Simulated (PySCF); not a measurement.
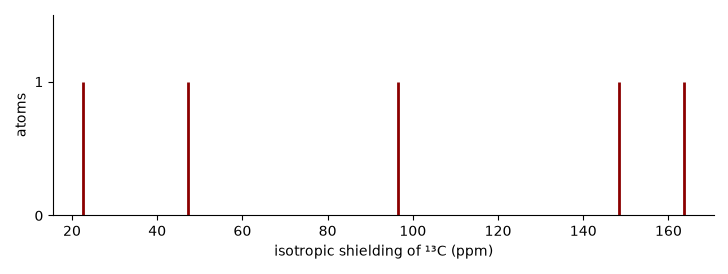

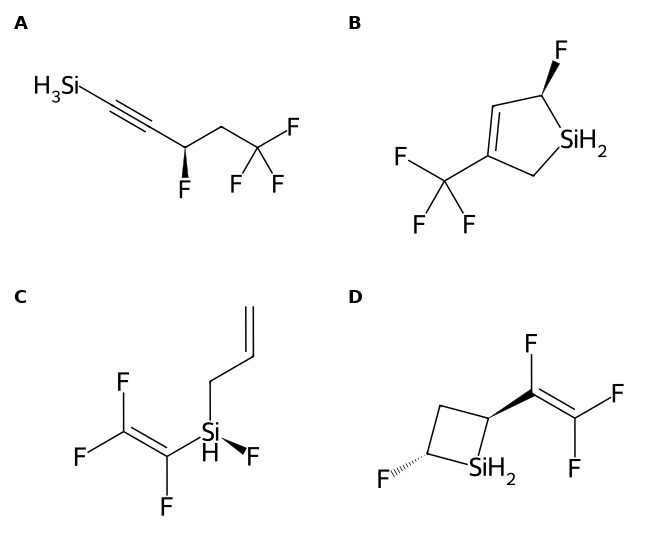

The sticks are computed shieldings of one of the molecules, for one fixed geometry (GFN2-xTB) with near-equal lines merged to their mean. Low shielding means a high chemical shift. Method: GIAO PBE0/pcSseg-1 NMR shielding, non-relativistic, gas phase (PySCF 2.14.0).

Which molecule gives this pattern?

D, `FC(F)=C(F)[C@@H]1C[C@@H](F)[SiH2]1`. Its 5 C atoms give lines at 22.6, 47.3, 96.5, 148.3, 163.6 ppm.

The geometry is semi-empirical. Around Si such bond lengths and angles can be off by a tenth of an ångström or more and by several degrees, and values that hang on the shape move with them.

Run times: 4 timed runs behind this (PBE0/pcSseg-1 NMR shielding; inputs of 16 atoms) took 69 to 84 s of wall time each, on one thread of Arm Neoverse N1. The hosts were shared, so the times are rough.
